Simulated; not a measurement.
# B2Pd: structure types compared, part 2 of 4

2 trial structures of B2Pd are relaxed, then compared.

DFT PBE, scalar-relativistic, plane waves, PAW. Earlier steps stand in the parts before.

## 3. Coarse relaxation (candidate A)

input.yaml reads:

```yaml
crystal:
  lattice:
    - [5.1829909107, 0.0, 0.0]
    - [-2.5914954554, 4.4886017963, 0.0]
    - [0.0, 0.0, 3.0311283757]
  atoms:
    - { symbol: B, position: [0.256005, 0.0, 0.0] }
    - { symbol: B, position: [0.743995, 0.743995, 0.0] }
    - { symbol: B, position: [0.0, 0.256005, 0.0] }
    - { symbol: B, position: [0.589005, 0.0, 0.5] }
    - { symbol: B, position: [0.410995, 0.410995, 0.5] }
    - { symbol: B, position: [0.0, 0.589005, 0.5] }
    - { symbol: Pd, position: [0.3333333333, 0.6666666667, 0.0] }
    - { symbol: Pd, position: [0.6666666667, 0.3333333333, 0.0] }
    - { symbol: Pd, position: [0.0, 0.0, 0.5] }
basis:
  ecutwfc: 420
kpoints:
  mp_grid: { grid: [6, 6, 6] }
hamiltonian:
  xc: pbe
scf:
  occupations: { method: gaussian, width: 0.1 }
  lower_state_search: "off"
output:
  forces: true
  stress: true
  eigenvalues: true
relax:
  adjacent_minimum: "off"
  f_tol: 0.04
  max_steps: 70
  cell: { stress_tol: 0.4 }
```

On the command line:

```bash
$ dft run input.yaml --threads 1 --pin off --max-ram 2560MiB --backend cpu --events-out ev --progress --plain --runs-dir out
```

What it wrote:

```text
Warning: RAYON_NUM_THREADS=1 ignored (pool sized by the plan → 1); use --threads N
Engine: dft, aarch64-unknown-linux-gnu
Pseudopotentials: kind: paw
Pseudopotential: B, paw, valence charge 3, recommended cutoff 420 eV (normal), B.paw
Pseudopotential: Pd, paw, valence charge 18, recommended cutoff 420 eV (normal), Pd.paw
Functional definition: PBE
  parameter kappa = 0.804
  parameter beta = 0.06672455060314922
  exchange = pbe_x(kappa = kappa, mu = beta*pi^2/3)
  correlation = pbe_c(beta = beta)
Crystal: 9 atoms, lattice volume = 70.517 Å³
Basis set: ecut = 420 eV, 1361 PW (Γ), exchange–correlation on 72×72×48 points (8 copies of the dense FFT grid, shifted against one another)
Bands: 45, of which v1, the nominal top of the filled ones, is band 36 counted from 1 (35 counted from 0)
Symmetry: 12 space group operations
Space group: P-62m (ITA 189), of the structure as read, at distance tolerance 4.1e-5 Å
k-points: 28 of 216 (time reversal used)
Non-local potential: B, projectors of the file, l = 0: 2, l = 1: 2, l = 2: 1
Non-local potential: Pd, projectors of the file, l = 0: 2, l = 1: 2, l = 2: 2, l = 3: 1
PAW form: soft (Blöchl's): semilocal exchange-correlation on the pseudo side does not see the compensation charge
PAW one-centre angular grid: B, 110 points (default); XC on 64 Gauss nodes
PAW one-centre angular grid: Pd, 590 points (default); XC on 64 Gauss nodes
Initial density: superposition of atomic densities (neutral atoms: chi_scale 0, normalization atom), corrected by the library's trained network
Initial wavefunctions: pseudopotential atomic-orbital guess
Functional: x = pbe(κ = 0.804, μ = 0.2195149727645171), c = pbe(β = 0.06672455060314922)
SCF iter   1: F=—  HF=-21840.009304 eV  |F-HF|=—  |Δ(HF+E_count)|=         —  Δρ=1.72e-2  dr2=3.57e-1  ethr=1.77e-3  ⟨swp⟩=5.8  Hψ=4833  notcnv=0  defer=4
preconditioner: auto → Resta (q_TF=auto, 2.738 Å⁻¹)  ε∞=10.0  [insulator: Δε(μ)=0.143 eV  Ē_g=10.211 eV  σ=0.100 eV  W_gap=0.53  n_scr=26 (ndim 8)  ℏωp=30.6 eV  f_vac=0.000  D(μ)=2.63/eV (n_scr^D=26)  ε∞_Penn≈10.0]
SCF iter   2: F=—  HF=-21839.953406 eV  |F-HF|=—  |Δ(HF+E_count)|=   5.59e-2  Δρ=8.85e-3  dr2=4.71e-2  ethr=4.97e-4  ⟨swp⟩=2.0  Hψ=1643  notcnv=0  defer=78
preconditioner: auto → Kerker (q_TF=auto, 2.738 Å⁻¹)  [metal: Δε(μ)=0.037 eV  Ē_g=10.214 eV  σ=0.100 eV  W_gap=0.21  n_scr=26 (ndim 8)  ℏωp=30.6 eV  f_vac=0.000  D(μ)=2.69/eV (n_scr^D=26)]
SCF iter   3: F=—  HF=-21839.944073 eV  |F-HF|=—  |Δ(HF+E_count)|=   9.33e-3  Δρ=3.51e-3  dr2=1.50e-2  ethr=6.54e-5  ⟨swp⟩=2.2  Hψ=1766  notcnv=0  defer=78
SCF iter   4: F=—  HF=-21839.940949 eV  |F-HF|=—  |Δ(HF+E_count)|=   3.12e-3  Δρ=8.57e-4  dr2=5.87e-4  ethr=2.08e-5  ⟨swp⟩=2.0  Hψ=1436  notcnv=0  defer=78
SCF iter   5: F=—  HF=-21839.940765 eV  |F-HF|=—  |Δ(HF+E_count)|=   1.85e-4  Δρ=2.96e-4  dr2=6.59e-5  ethr=8.15e-7  ⟨swp⟩=2.0  Hψ=1925  notcnv=0  defer=78
SCF iter   6: F=—  HF=-21839.940784 eV  |F-HF|=—  |Δ(HF+E_count)|=   1.99e-5  Δρ=1.12e-4  dr2=6.23e-6  ethr=9.15e-8  ⟨swp⟩=2.0  Hψ=1702  notcnv=0  defer=78
SCF iter   7: F=—  HF=-21839.940784 eV  |F-HF|=—  |Δ(HF+E_count)|=   5.61e-7  Δρ=1.81e-5  dr2=1.56e-7  ethr=8.65e-9  ⟨swp⟩=2.3  Hψ=1740  notcnv=0  defer=78
SCF iter   8: F=-21839.940784 eV  HF=-21839.940784 eV  |F-HF|=1.45e-9  |Δ(HF+E_count)|=   6.83e-9  Δρ=2.87e-6  dr2=4.32e-9  ethr=1.39e-10  ⟨swp⟩=8.5  Hψ=4665  notcnv=0
SCF 1 converged in 8 iterations: F = -21839.940784 eV  dr2 = 4.32e-9
relax step   1: F+E_penalty+E_count = -21839.94078388 eV  Δ(F+E_penalty+E_count) = +0.000e0 eV  max|allowed force component| = 1.210e0 eV/Å  Δτ_max = 0.0000 Å  P = +86.813 GPa  Ω = 70.517 Å³  (8 SCF iters, dr2 threshold 1.00e-7 eV, accepted)
Crystal: 9 atoms, lattice volume = 79.368 Å³
Basis set: ecut = 420 eV, 1565 PW (Γ), exchange–correlation on 72×72×48 points (8 copies of the dense FFT grid, shifted against one another)
Initial density: handed on by an earlier stage of this run
Initial wavefunctions: those handed on with the density
iter 1 solved again at ethr=2.34e-3 eV; its pass at ethr=3.10e-3 eV (dr2=1.69e0 eV) is discarded
SCF iter   1: F=—  HF=-21843.870177 eV  |F-HF|=—  |Δ(HF+E_count)|=         —  Δρ=3.82e-2  dr2=1.70e0  ethr=2.34e-3  ⟨swp⟩=1.1  Hψ=6349  notcnv=0
preconditioner: auto → Kerker (q_TF=auto, 2.684 Å⁻¹)  [metal: Δε(μ)=0.034 eV  Ē_g=9.383 eV  σ=0.100 eV  W_gap=0.19  n_scr=32 (ndim 8)  ℏωp=28.9 eV  f_vac=0.000  D(μ)=3.08/eV (n_scr^D=26)]
SCF iter   2: F=—  HF=-21843.506555 eV  |F-HF|=—  |Δ(HF+E_count)|=   3.64e-1  Δρ=1.53e-2  dr2=1.14e-1  ethr=2.34e-3  ⟨swp⟩=2.0  Hψ=1964  notcnv=0
SCF iter   3: F=—  HF=-21843.478576 eV  |F-HF|=—  |Δ(HF+E_count)|=   2.80e-2  Δρ=7.30e-3  dr2=3.31e-2  ethr=1.58e-4  ⟨swp⟩=2.0  Hψ=2377  notcnv=0
SCF iter   4: F=—  HF=-21843.468753 eV  |F-HF|=—  |Δ(HF+E_count)|=   9.82e-3  Δρ=1.23e-3  dr2=1.05e-3  ethr=4.60e-5  ⟨swp⟩=2.0  Hψ=1851  notcnv=0
SCF iter   5: F=—  HF=-21843.468637 eV  |F-HF|=—  |Δ(HF+E_count)|=   1.16e-4  Δρ=5.40e-4  dr2=2.48e-4  ethr=1.46e-6  ⟨swp⟩=2.2  Hψ=1946  notcnv=0
SCF iter   6: F=—  HF=-21843.468626 eV  |F-HF|=—  |Δ(HF+E_count)|=   1.04e-5  Δρ=1.57e-4  dr2=2.18e-5  ethr=3.45e-7  ⟨swp⟩=2.2  Hψ=1513  notcnv=0
SCF iter   7: F=-21843.468624 eV  HF=-21843.468625 eV  |F-HF|=4.66e-7  |Δ(HF+E_count)|=   1.61e-6  Δρ=2.49e-5  dr2=7.32e-7  ethr=1.25e-9  ⟨swp⟩=6.9  Hψ=5258  notcnv=0
SCF 2 converged in 7 iterations: F = -21843.468624 eV  dr2 = 7.32e-7
relax step   2: F+E_penalty+E_count = -21843.46862430 eV  Δ(F+E_penalty+E_count) = -3.528e0 eV  max|allowed force component| = 1.145e0 eV/Å  Δτ_max = 0.0438 Å  P = +33.520 GPa  Ω = 79.368 Å³  energy of the carried Pulay correction = -1.678e-2 eV  (7 SCF iters, dr2 threshold 9.00e-7 eV, accepted)
Crystal: 9 atoms, lattice volume = 85.707 Å³
Basis set: ecut = 420 eV, 1679 PW (Γ), exchange–correlation on 72×72×48 points (8 copies of the dense FFT grid, shifted against one another)
iter 1 solved again at ethr=1.19e-3 eV; its pass at ethr=3.10e-3 eV (dr2=8.55e-1 eV) is discarded
SCF iter   1: F=—  HF=-21845.096783 eV  |F-HF|=—  |Δ(HF+E_count)|=         —  Δρ=2.59e-2  dr2=8.64e-1  ethr=1.19e-3  ⟨swp⟩=1.1  Hψ=6359  notcnv=0
preconditioner: auto → Kerker (q_TF=auto, 2.650 Å⁻¹)  [metal: Δε(μ)=0.019 eV  Ē_g=8.714 eV  σ=0.100 eV  W_gap=0.11  n_scr=32 (ndim 8)  ℏωp=27.8 eV  f_vac=0.000  D(μ)=2.36/eV (n_scr^D=14)]
SCF iter   2: F=—  HF=-21844.931820 eV  |F-HF|=—  |Δ(HF+E_count)|=   1.65e-1  Δρ=1.08e-2  dr2=5.87e-2  ethr=1.19e-3  ⟨swp⟩=2.0  Hψ=1956  notcnv=0
SCF iter   3: F=—  HF=-21844.920580 eV  |F-HF|=—  |Δ(HF+E_count)|=   1.12e-2  Δρ=5.44e-3  dr2=2.00e-2  ethr=8.16e-5  ⟨swp⟩=2.0  Hψ=2294  notcnv=0
SCF iter   4: F=—  HF=-21844.915436 eV  |F-HF|=—  |Δ(HF+E_count)|=   5.14e-3  Δρ=6.12e-4  dr2=2.16e-4  ethr=2.77e-5  ⟨swp⟩=2.0  Hψ=1855  notcnv=0
SCF iter   5: F=—  HF=-21844.915497 eV  |F-HF|=—  |Δ(HF+E_count)|=   6.07e-5  Δρ=1.35e-4  dr2=1.65e-5  ethr=3.00e-7  ⟨swp⟩=2.2  Hψ=2028  notcnv=0
SCF iter   6: F=—  HF=-21844.915496 eV  |F-HF|=—  |Δ(HF+E_count)|=   7.25e-7  Δρ=4.02e-5  dr2=1.05e-6  ethr=2.29e-8  ⟨swp⟩=2.2  Hψ=1704  notcnv=0
SCF iter   7: F=-21844.915496 eV  HF=-21844.915496 eV  |F-HF|=1.02e-7  |Δ(HF+E_count)|=   1.46e-7  Δρ=1.17e-5  dr2=1.45e-7  ethr=1.25e-9  ⟨swp⟩=7.9  Hψ=4917  notcnv=0
SCF 3 converged in 7 iterations: F = -21844.915496 eV  dr2 = 1.45e-7
relax step   3: F+E_penalty+E_count = -21844.91549565 eV  Δ(F+E_penalty+E_count) = -1.447e0 eV  max|allowed force component| = 7.734e-1 eV/Å  Δτ_max = 0.1016 Å  P = +8.561 GPa  Ω = 85.707 Å³  energy of the carried Pulay correction = -2.763e-2 eV  (7 SCF iters, dr2 threshold 9.00e-7 eV, accepted)
[... from here on, the SCF cycles and remarks between the steps are left out ...]
relax step   4: F+E_penalty+E_count = -21845.33420373 eV  Δ(F+E_penalty+E_count) = -4.187e-1 eV  max|allowed force component| = 5.453e-2 eV/Å  Δτ_max = 0.1154 Å  P = -0.123 GPa  Ω = 87.962 Å³  energy of the carried Pulay correction = -3.129e-2 eV  (6 SCF iters, dr2 threshold 9.00e-7 eV, accepted)
relax step   5: F+E_penalty+E_count = -21845.34404408 eV  Δ(F+E_penalty+E_count) = -9.840e-3 eV  max|allowed force component| = 1.045e-1 eV/Å  Δτ_max = 0.0200 Å  P = +0.302 GPa  Ω = 87.453 Å³  energy of the carried Pulay correction = -3.047e-2 eV  (6 SCF iters, dr2 threshold 9.00e-7 eV, accepted)
relax step   6: F+E_penalty+E_count = -21845.34890114 eV  Δ(F+E_penalty+E_count) = -4.857e-3 eV  max|allowed force component| = 2.597e-2 eV/Å  Δτ_max = 0.0109 Å  P = +0.185 GPa  Ω = 87.655 Å³  energy of the carried Pulay correction = -3.080e-2 eV  (6 SCF iters, dr2 threshold 9.00e-7 eV, accepted)
relax step   7: F+E_penalty+E_count = -21845.34831909 eV  Δ(F+E_penalty+E_count) = +5.821e-4 eV  max|allowed force component| = 5.142e-2 eV/Å  Δτ_max = 0.0054 Å  P = -0.684 GPa  Ω = 87.898 Å³  energy of the carried Pulay correction = -3.119e-2 eV  (6 SCF iters, dr2 threshold 6.71e-7 eV, rejected (line search))
relax step   8: F+E_penalty+E_count = -21845.34942330 eV  Δ(F+E_penalty+E_count) = -5.222e-4 eV  max|allowed force component| = 8.641e-3 eV/Å  Δτ_max = 0.0009 Å  P = +0.056 GPa  Ω = 87.669 Å³  energy of the carried Pulay correction = -3.082e-2 eV  (7 SCF iters, accepted)
relax step   9: F+E_penalty+E_count = -21845.51065220 eV  Δ(F+E_penalty+E_count) = -1.612e-1 eV  max|allowed force component| = 2.331e-2 eV/Å  Δτ_max = 0.0000 Å  P = +2.412 GPa  Ω = 87.669 Å³  stress off target by 3.63e0 GPa  SCF on the basis re-selected at this cell (its energy is not comparable with the rows above)  (6 SCF iters)
relax step  10: F+E_penalty+E_count = -21845.52723073 eV  Δ(F+E_penalty+E_count) = -1.658e-2 eV  max|allowed force component| = 1.762e-2 eV/Å  Δτ_max = 0.0065 Å  P = +0.635 GPa  Ω = 88.274 Å³  energy of the carried Pulay correction = -7.611e-4 eV  (6 SCF iters, dr2 threshold 9.00e-7 eV, accepted)
relax step  11: F+E_penalty+E_count = -21845.52760043 eV  Δ(F+E_penalty+E_count) = -3.697e-4 eV  max|allowed force component| = 3.205e-2 eV/Å  Δτ_max = 0.0038 Å  P = -0.011 GPa  Ω = 88.562 Å³  energy of the carried Pulay correction = -1.131e-3 eV  (6 SCF iters, dr2 threshold 9.00e-7 eV, accepted)
Basis set: ecut = 420 eV, 1719 PW (Γ), exchange–correlation on 90×90×40 points (8 copies of the dense FFT grid, shifted against one another)
iter 1 solved again at ethr=1.70e-8 eV; its pass at ethr=3.10e-3 eV (dr2=1.22e-5 eV) is discarded
SCF iter   1: F=—  HF=-21845.528734 eV  |F-HF|=—  |Δ(HF+E_count)|=         —  Δρ=1.30e-4  dr2=5.82e-7  ethr=1.70e-8  ⟨swp⟩=3.1  Hψ=7903  notcnv=0
preconditioner: auto → Kerker (q_TF=auto, 2.636 Å⁻¹)  [metal: Δε(μ)=0.033 eV  Ē_g=8.271 eV  σ=0.100 eV  W_gap=0.18  n_scr=32 (ndim 8)  ℏωp=27.3 eV  f_vac=0.000  D(μ)=5.04/eV (n_scr^D=56)]
SCF iter   2: F=—  HF=-21845.528785 eV  |F-HF|=—  |Δ(HF+E_count)|=   5.13e-5  Δρ=6.60e-5  dr2=1.42e-7  ethr=8.08e-10  ⟨swp⟩=1.6  Hψ=1680  notcnv=0
iter 3 did not close the SCF: its close was put off for the readings that it lacked (scf_convergence_deferred on its scf_iter line)
SCF iter   3: F=-21845.528794 eV  HF=-21845.528794 eV  |F-HF|=2.89e-8  |Δ(HF+E_count)|=   8.38e-6  Δρ=4.38e-6  dr2=1.92e-9  ethr=1.98e-10  ⟨swp⟩=2.4  Hψ=2146  notcnv=0
iter 4 did not close the SCF: its close was put off for the readings that it lacked (scf_convergence_deferred on its scf_iter line)
SCF iter   4: F=-21845.528794 eV  HF=-21845.528794 eV  |F-HF|=4.37e-11  |Δ(HF+E_count)|=   2.95e-8  Δρ=5.40e-7  dr2=2.08e-10  ethr=2.66e-12  ⟨swp⟩=2.6  Hψ=2221  notcnv=0
iter 5 did not close the SCF: its close was put off for the readings that it lacked (scf_convergence_deferred on its scf_iter line)
SCF iter   5: F=-21845.528794 eV  HF=-21845.528794 eV  |F-HF|=4.00e-11  |Δ(HF+E_count)|=  6.55e-11  Δρ=1.18e-7  dr2=3.74e-11  ethr=1.00e-12  ⟨swp⟩=1.0  Hψ=1260  notcnv=0
SCF iter   6: F=-21845.528794 eV  HF=-21845.528794 eV  |F-HF|=0.00e0  |Δ(HF+E_count)|=  1.09e-11  Δρ=4.62e-8  dr2=2.56e-12  ethr=1.00e-12  ⟨swp⟩=1.0  Hψ=2632  notcnv=0
SCF 12 converged in 6 iterations: F = -21845.528794 eV  dr2 = 2.56e-12
relax step  12: F+E_penalty+E_count = -21845.52879374 eV  Δ(F+E_penalty+E_count) = -1.193e-3 eV  max|allowed force component| = 3.215e-2 eV/Å  Δτ_max = 0.0000 Å  P = -0.024 GPa  Ω = 88.562 Å³  stress off target by 3.98e-2 GPa  SCF on the basis re-selected at this cell (its energy is not comparable with the rows above)  (6 SCF iters)
basis re-selected at this cell: Δ(F+E_penalty+E_count) = -1.193e-3 eV, ΔP = -0.013 GPa vs the last step (what re-selecting the basis moved, of the pressure what is left beyond the Pulay correction that the steps carried, after the strain that the cell walked since its last selection, with what the two solves' SCF thresholds leave and, on support functions, any second-order correction that the steps lacked; it is no measure of the basis error at this ecutwfc). The dense FFT grid was sized anew with the basis: this SCF ran on 45×45×20 points, the steps before it on 40×40×20, so part of this shift can come from that change (see relax.cell in the input reference). This SCF's stress stands 3.98e-2 GPa from its target on what of the cell is left free (relax.cell.stress_tol is 4.00e-1 GPa) and its largest allowed force component is 3.21e-2 eV/Å (relax.f_tol is 4.00e-2 eV/Å): within both
SCF converged after 6 iterations
Free energy (F): -21845.528794 eV
Harris-Foulkes:  -21845.528794 eV  (|F-HF|=0.00e0)
Internal energy: -21845.503575 eV  (E = F + TS)
E sigma→0 (E₀):  -21845.516184 eV
Entropy (-TS):   -0.025219 eV (-2.802 meV/atom)
Fermi energy:    16.119678 eV
--- Per-component energies (eV) ---
  E_band       = -572.045941
  E_kinetic    = 1800.264021
  E_local      = -7015.340229  (includes V_loc(G=0)·N_el)
  E_nonlocal   = 712.134444
  E_hartree    = 2891.991158
  E_xc         = -694.419068
  E_vxc        = -858.846597  (∫ρ·V_xc dr)
  E_paw        = -11714.804854  (= ΣΔE_a)
  E_vpaw       = -994.240456  (= ΣTr[D̂ρ^β])
  E_aug_tail   = 0.000542  (compensation charges beyond the density's cutoff)
  E_ewald      = -7825.329588
  E_smearing   = -0.025219  (= −TS)
  E_closure    = 0.000000  (closes the sum)
  Σ components = -21845.528794   (vs F -21845.528794, Δ=0.00e0)
--- Forces (eV/Å), atoms counted from 1 ---
  atom   1  B      0.03214553     0.00000000     0.00000000
  atom   2  B     -0.01607276    -0.02783884     0.00000000
  atom   3  B     -0.01607276     0.02783884     0.00000000
  atom   4  B     -0.01536123    -0.00000000    -0.00000000
  atom   5  B      0.00768061     0.01330321    -0.00000000
  atom   6  B      0.00768061    -0.01330321     0.00000000
  atom   7  Pd    -0.00000000    -0.00000000    -0.00000000
  atom   8  Pd     0.00000000     0.00000000     0.00000000
  atom   9  Pd     0.00000000     0.00000000    -0.00000000
  max |Σ_I F_I| component: 1.11e-16 eV/Å
--- Stress (GPa, compression-positive) ---
       -0.039826       0.000000       0.000000
       -0.000000      -0.039826      -0.000000
        0.000000      -0.000000       0.007257
  P = ⅓ Tr σ = -0.0241 GPa (-0.241 kbar)
--- Band table (eV; the first three rows and the last of 28) ---
  k-point 0: bands = ["-70.9774", "-70.2851", "-70.2841", "-36.7114", "-36.7114", "-36.6149", "-36.0324", "-36.0324", "-36.0203", "-36.0203", "-35.8446", "-35.8429", "2.7367", "6.4412", "6.4412", "6.9874", "6.9874", "7.6812", "9.1987", "9.2729", "9.2729", "9.8606", "10.4752", "10.7804", "10.7804", "11.0149", "11.8866", "11.8866", "11.9850", "11.9850", "12.2603", "12.2603", "12.4170", "12.4170", "16.2533", "16.7116", "17.7816", "17.7816", "19.4919", "19.4919", "20.6879", "20.6879", "20.8778", "20.8778", "21.2524"]
  k-point 1: bands = ["-70.9744", "-70.2822", "-70.2813", "-36.7072", "-36.7072", "-36.6557", "-36.0287", "-36.0287", "-36.0167", "-36.0167", "-35.8826", "-35.8806", "3.2105", "6.6094", "6.6094", "7.1763", "7.1763", "8.3247", "9.4575", "9.4575", "9.9094", "10.2592", "10.2592", "10.2801", "10.3691", "11.2253", "11.2253", "11.2478", "11.6253", "11.6253", "12.3347", "12.3347", "12.9206", "12.9206", "15.0082", "17.0154", "18.2596", "18.2596", "18.5525", "18.5525", "19.5534", "19.5534", "20.1397", "20.1397", "21.1222"]
  k-point 2: bands = ["-70.9684", "-70.2765", "-70.2755", "-36.7368", "-36.6988", "-36.6988", "-36.0211", "-36.0211", "-36.0095", "-36.0095", "-35.9580", "-35.9557", "4.5498", "6.9477", "6.9477", "7.6105", "7.6105", "8.6511", "9.4708", "9.4708", "9.9199", "9.9199", "10.4760", "10.6007", "10.6007", "11.0846", "11.0846", "11.4211", "11.6727", "11.9121", "12.2354", "12.2354", "13.1380", "13.1380", "14.0417", "16.7647", "16.7647", "17.2907", "17.2907", "17.6483", "18.2978", "19.0003", "19.6986", "19.6986", "20.6520"]
  k-point 27: bands = ["-70.9653", "-70.2732", "-70.2732", "-36.7771", "-36.6947", "-36.6947", "-36.0183", "-36.0116", "-36.0116", "-36.0048", "-35.9942", "-35.9942", "6.7524", "6.7960", "6.7960", "7.7488", "7.9602", "7.9602", "9.1297", "9.1297", "9.2874", "9.2874", "10.0429", "10.2464", "10.2525", "11.2493", "11.2493", "11.3703", "11.8197", "11.8197", "13.9797", "14.1326", "14.1326", "14.4735", "14.6903", "14.6903", "15.8525", "15.8525", "16.3832", "18.3219", "19.3131", "19.3131", "19.4256", "20.1270", "20.2666"]
--- Relaxed structure (10 steps of the walk, 9 accepted, 2 SCFs on fresh bases) ---
  F+E_penalty+E_count = -21845.52879374 eV   max|allowed force component| = 3.215e-2 eV/Å   (the final SCF, on the basis selected at the relaxed cell)
  cell:  # Å, volume = 88.5624 Å³
    - [5.997180506219196, 3.340222636075805e-11, 5.082751101065601e-29]
    - [-2.998590253138525, 5.193710669449941, 7.900782781061103e-18]
    - [8.979992811120242e-33, 5.335355632987399e-18, 2.84331185700817]
  atoms:
    - { symbol: B, position: [0.27497186879939556, -1.3231710244589585e-19, 3.3424338604396586e-30] }
    - { symbol: B, position: [0.7250281312006042, 0.7250281312006043, -5.197103528064336e-19] }
    - { symbol: B, position: [5.551115123125783e-17, 0.2749718687993957, 5.197103528030922e-19] }
    - { symbol: B, position: [0.6425980982975987, 9.112784689216498e-20, 0.5] }
    - { symbol: B, position: [0.35740190170240127, 0.35740190170240127, 0.5] }
    - { symbol: B, position: [-5.57679693316771e-17, 0.6425980982975985, 0.5] }
    - { symbol: Pd, position: [0.3333333333333333, 0.6666666666666667, 3.851859888774472e-34] }
    - { symbol: Pd, position: [0.6666666666666667, 0.33333333333333337, 9.62964972193618e-34] }
    - { symbol: Pd, position: [6.387839661250564e-19, 1.5029506196019832e-19, 0.5] }
```

It took 2 min on 1 thread of Arm Neoverse V2, shared host; peak memory 0.37 GiB.

The steps of the relaxation:

```
step  energy from step 1 (eV/cell)  largest force component (eV/Å)  pressure (GPa)  volume (Å³)
   1                        0.0000                          1.2095           86.81        70.52
   2                       -3.5278                          1.1450           33.52        79.37
   3                       -4.9747                          0.7734            8.56        85.71
   4                       -5.3934                          0.0545           -0.12        87.96
   5                       -5.4033                          0.1045            0.30        87.45
   6                       -5.4081                          0.0260            0.19        87.66
   7                       -5.4075                          0.0514           -0.68        87.90
   8                       -5.4086                          0.0086            0.06        87.67
   9                       -5.5699                          0.0233            2.41        87.67
  10                       -5.5864                          0.0176            0.63        88.27
  11                       -5.5868                          0.0321           -0.01        88.56
  12                       -5.5880                          0.0321           -0.02        88.56
```

Step 1 is the start. Steps 9, 12 each repeat the geometry before them on a plane-wave basis chosen anew, so the energy can jump there without any move. Step 7 was tried and not accepted.

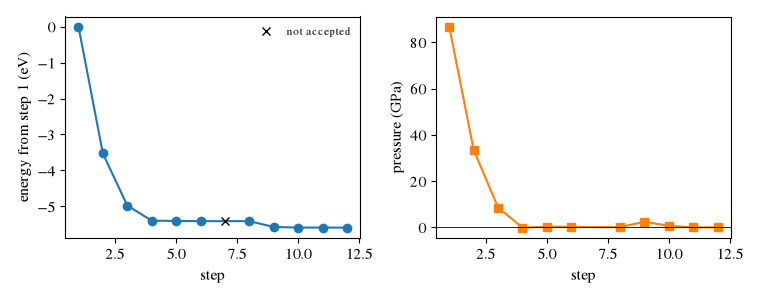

Energy and pressure along the relaxation.

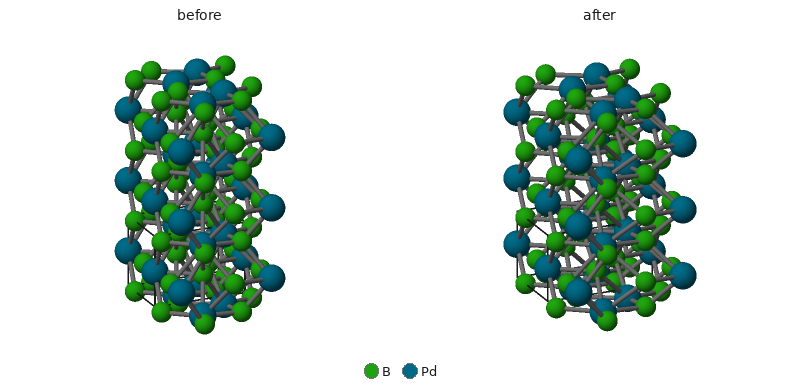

The structure before (left) and after (right) the relaxation, drawn at the same scale.

|  | before | after | change |
| --- | --- | --- | --- |
| a (Å) | 5.183 | 5.997 | +15.7 % |
| b (Å) | 5.183 | 5.997 | +15.7 % |
| c (Å) | 3.031 | 2.843 | -6.2 % |
| volume (Å³/atom) | 7.84 | 9.84 | +25.6 % |
| shortest distance (Å) | 1.959 | 2.143 | +9.4 % |
| space group (0.01 Å) | P-62m | P-62m | same |

The run keeps the 12 symmetry operations of the start, so it could not have lowered the symmetry.

[end of part 2 of 4]
